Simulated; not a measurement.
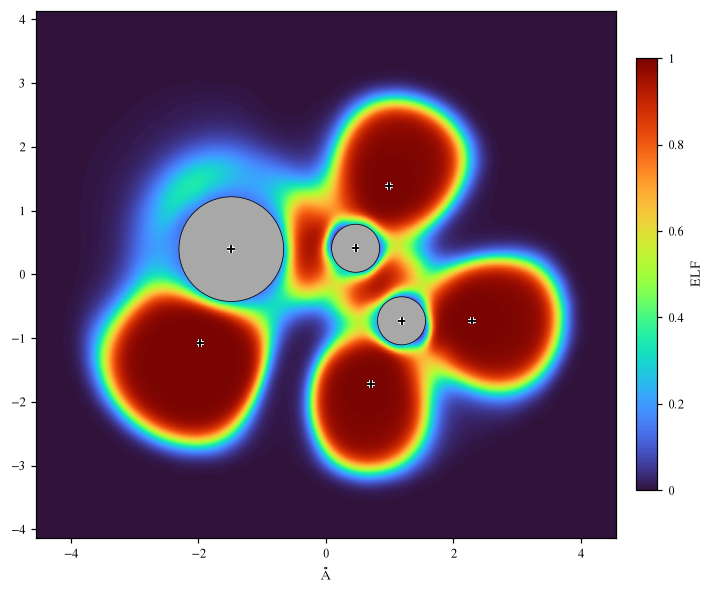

The ELF on a plane through atoms (crosses mark nuclei in the plane; grey discs cover the cores).

These are results of isolated molecule in a Gaussian basis; Kohn-Sham density functional theory, functional PBE0, not measurements.

Candidates:
A. C5H8ClN2 (SMILES ClCCc1c[nH+]c[nH]1) (charge +1)
B. CHFLiSi (SMILES F[Si+]1[Li-][CH]1) (doublet)
C. C3H10GeOSi (SMILES C=[CH][GeH2][O][SiH2]C)

### Which candidate gave the map?

Candidate C: C3H10GeOSi on the plane of atoms C2, C1 and H8, which holds C, Ge and H. C–C (1.35 Å): the ELF peaks at about 0.95 between the atoms, as expected for localised, covalent bonding.

Cost: 3 timed runs behind this (inputs of 5 to 16 atoms) took 6 to 9.9 s of wall time each, on 1 to 4 threads of Arm Neoverse V1 or Arm Neoverse V2. The hosts were shared, and the program was a development build.
